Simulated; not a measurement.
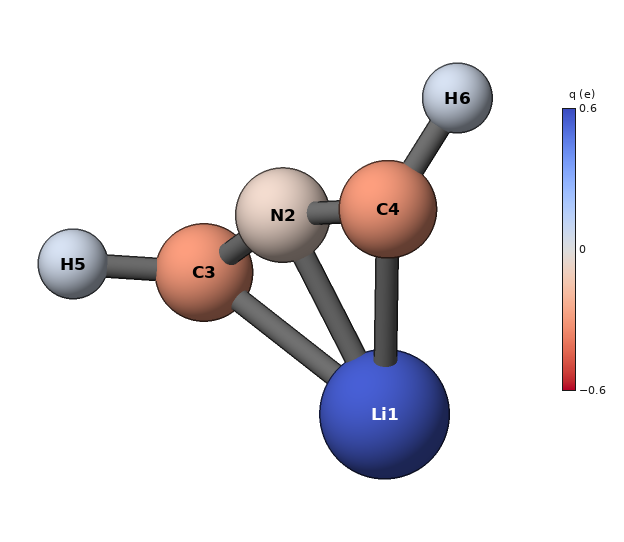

Atoms are coloured by their Mulliken charges. The computed structure is the end point of a PBE-D4/def2-SVP optimisation. No frequency run is at hand to confirm it as a minimum. Properties computed with RKS PBE-D4/def2-SVP.

**Which atom carries the highest charge (most positive or least negative)?**

Li1 (0.56 e).

**And the lowest?**

C3, C4 (−0.30 e).

Give the Mulliken charges atom by atom.

```
atom  value (e)
 Li1       0.56
  N2      −0.07
  C3      −0.30
  C4      −0.30
  H5       0.06
  H6       0.06
```

Mulliken values depend strongly on the basis set and can even reverse the polarity of a bond.

The run behind this (6 atoms in its input) took 7.5 s on 2 threads of Arm Neoverse V2. The host was shared, and the program was a development build.
